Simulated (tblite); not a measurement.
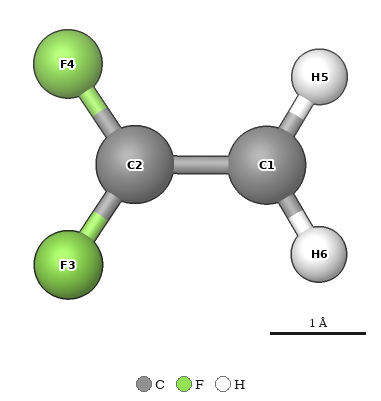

Figure 1. The input geometry (ball-and-stick view, seen on its broad side; atoms are numbered from 1 in the order of the input).

**C$_{2}$H$_{2}$F$_{2}$ (charge +1): frequency calculation**

The run: frequency calculation of C$_{2}$H$_{2}$F$_{2}$, charge +1, multiplicity 2, SMILES [CH2]C(F)=[F+]. Method and program: GFN2-xTB harmonic vibrations, gas phase (tblite 0.8.0).

**Input**
```
{"job": {"kind": "ir", "xc": "GFN2-xTB", "basis": "xTB"}, "charge": 1, "multiplicity": 2}
C      0.653074    -0.357285    -0.054274
C     -0.560318     0.313792     0.019986
F     -1.688192    -0.281172     0.080176
F     -0.663342     1.585933     0.036607
H      1.592208     0.195039    -0.087088
H      0.678543    -1.446730    -0.082245
```

The first line tells a small driver script what to run in tblite; the rest is the geometry in Å.

Machine: 1 CPU thread, shared host.

Launched with:
```bash
OMP_NUM_THREADS=1 python <driver script> task.json out
```

**What the program printed**
```
mode    cm-1     km/mol
  1     299.4      0.09
  2     380.7      0.86
  3     509.9     34.94
  4     519.6      8.00
  5     878.3     72.87
  6     896.5      0.18
  7     952.5     65.18
  8    1255.5     21.35
  9    1348.0    249.79
 10    1473.0    139.48
 11    2971.4    139.06
 12    3008.0    128.36
ZPE 86.686  H(298)-E 100.178  G(298)-E 17.402 kJ/mol  S 277.63 J/(mol K)
```

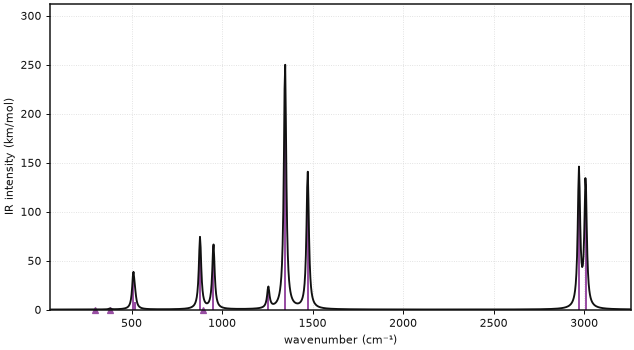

Figure 2. Harmonic infrared spectrum, unscaled: sticks (degenerate modes added up, dark ones marked on the axis) with a Lorentzian envelope of 16 cm⁻¹ full width, scaled to the tallest stick. 12 modes from 299 to 3008 cm⁻¹, none imaginary. The strongest line is at 1348 cm⁻¹ (250 km/mol). All modes, in cm⁻¹ (km/mol): 299 (0.1), 381 (0.9), 510 (35), 520 (8.0), 878 (73), 896 (0.2), 952 (65), 1256 (21), 1348 (250), 1473 (139), 2971 (139), 3008 (128).

**Results in brief**

- outcome: converged
- total energy: −384.7818 eV
- zero-point energy: 20.7180 kcal/mol
- peak memory: 0.34 GiB

Cost: the GFN2-xTB harmonic vibrations run behind this (6 atoms in its input) took 0.16 s on one thread of Intel Xeon 6975P-C. The machine was shared with other jobs, which can slow a run.
